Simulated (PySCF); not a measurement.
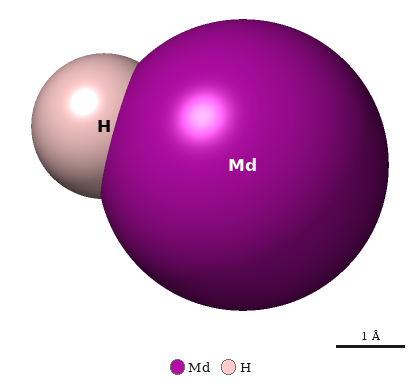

A diatomic species, drawn at its HF/cc-pVDZ-DK/X2C (UHF) bond length. Charge 0, triplet. Singly occupied orbitals: σ↑ δ↑. Program: PySCF 2.14.0; spin-free X2C-1e, Gaussian nucleus.

Give the equilibrium distance, the harmonic wavenumber and the dissociation energy to ground-configuration atoms with HF/cc-pVDZ-DK/X2C (UHF); LDA/cc-pVDZ-DK/X2C (UKS); MP2/cc-pVDZ-DK/X2C (UHF); PBE/cc-pVDZ-DK/X2C (UKS); PBE0/cc-pVDZ-DK/X2C (UKS); SCS-MP2/cc-pVDZ-DK/X2C (UHF); TPSSh/cc-pVDZ-DK/X2C (UKS); r2SCAN/cc-pVDZ-DK/X2C (UKS).

The species is MdH.

```tsv
level	r_e (Å)	ω_e (cm⁻¹)	D_e (eV)
HF/cc-pVDZ-DK/X2C (UHF)	2.147	1189	0.80
LDA/cc-pVDZ-DK/X2C (UKS)	2.049	1171	1.43
MP2/cc-pVDZ-DK/X2C (UHF)	2.044	1235	0.68
PBE/cc-pVDZ-DK/X2C (UKS)	2.081	1136	1.20
PBE0/cc-pVDZ-DK/X2C (UKS)	2.081	1176	1.19
SCS-MP2/cc-pVDZ-DK/X2C (UHF)	2.068	1227	0.76
TPSSh/cc-pVDZ-DK/X2C (UKS)	2.073	1190	1.48
r2SCAN/cc-pVDZ-DK/X2C (UKS)	2.063	1193	1.45
```
